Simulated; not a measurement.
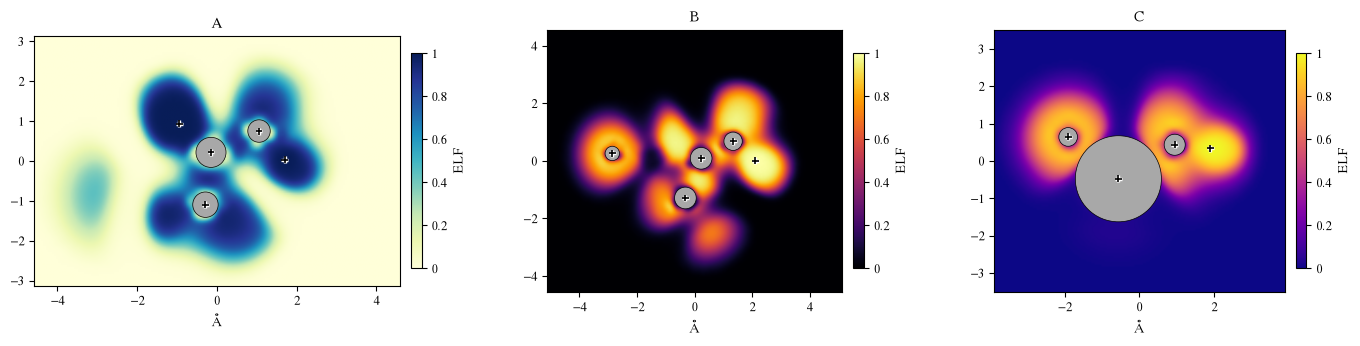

The electron localisation function of 3 systems, each on a plane through atoms (crosses mark nuclei in the plane; grey discs cover the cores).

The calculation used an electronic-structure code, RKS PBE0-D4/def2-TZVPP.

System 1: C$_{2}$H$_{3}$F$_{2}$NSi (SMILES N=C1C(F)[SiH]1F), the plane of atoms C2, N1 and H7. Geometry: PBE0-D4/def2-TZVP.

```xyz
9

N    -1.7637   -0.5051    0.7883
C    -0.5596   -0.2493    0.5264
C     0.4831   -0.6235   -0.4805
F     0.1767   -1.1953   -1.6777
Si    0.5992    1.1390    0.1595
F     1.9119    1.5612    0.9491
H    -2.0959   -1.3069    0.2420
H     1.2873   -1.1737    0.0295
H     0.0494    2.3073   -0.5538
```

System 2: F$_{3}$HOTi (SMILES [OH][Ti]([F])([F])[F]), the plane of atoms Ti2, O1 and H6. Geometry: PBE0-D4/def2-TZVP.

| atom | x (Å) | y (Å) | z (Å) |
| --- | --- | --- | --- |
| O | -0.8500 | 0.5541 | 0.8600 |
| Ti | 0.3471 | -0.2227 | -0.1727 |
| F | 1.6210 | -0.8847 | 0.8269 |
| F | -0.4097 | -1.4955 | -1.1053 |
| F | 1.0082 | 0.9445 | -1.2967 |
| H | -1.6745 | 1.0404 | 0.8417 |

System 3: CH$_{4}$ClNOSi, the plane of atoms C2, O1 and H6. Geometry: PBE0-D4/def2-TZVP.

```csv
atom,x (Å),y (Å),z (Å)
O,-0.7957,0.8899,1.4272
C,-0.1556,0.7043,0.2904
N,1.0006,0.0693,0.2805
Si,0.1997,-1.6276,-0.3957
Cl,0.3412,-1.1219,-2.4804
H,-0.2637,0.4960,2.1353
H,-0.5955,1.2378,-0.5481
H,1.5535,0.3185,-0.5353
H,-1.1961,-1.0125,-0.1909
```

**Which map belongs to which system?**

Panel A is system 3, CH$_{4}$ClNOSi: the plane holds O, C, N and H. C–O (1.32 Å): the ELF peaks at about 0.90 between the atoms (a shared but strongly polarised pair). Panel B is system 1, C$_{2}$H$_{3}$F$_{2}$NSi: the plane holds N, C, F and H. C–N (1.26 Å): the ELF peaks at about 0.90 between the atoms (a short, multiple covalent bond). Panel C is system 2, F$_{3}$HOTi: the plane holds O, Ti, F and H. Ti–F (1.75 Å): the ELF peaks at about 0.80 in the valence shell of F, 0.5 Å from its nucleus, and drops to about 0.20 between the two atoms.

Time and hardware: 3 timed runs behind this (PBE0-D4/def2-TZVPP single point; inputs of 6 to 9 atoms) took 1.6 to 2.7 s of wall time each, on 4 threads of various Arm Neoverse and Intel Xeon processors. Launch command: `dft run in.yaml --threads 4 --pin off --events-out ev --progress --plain --max-ram 10444MiB`. The hosts were shared with other jobs. The program was a development build.
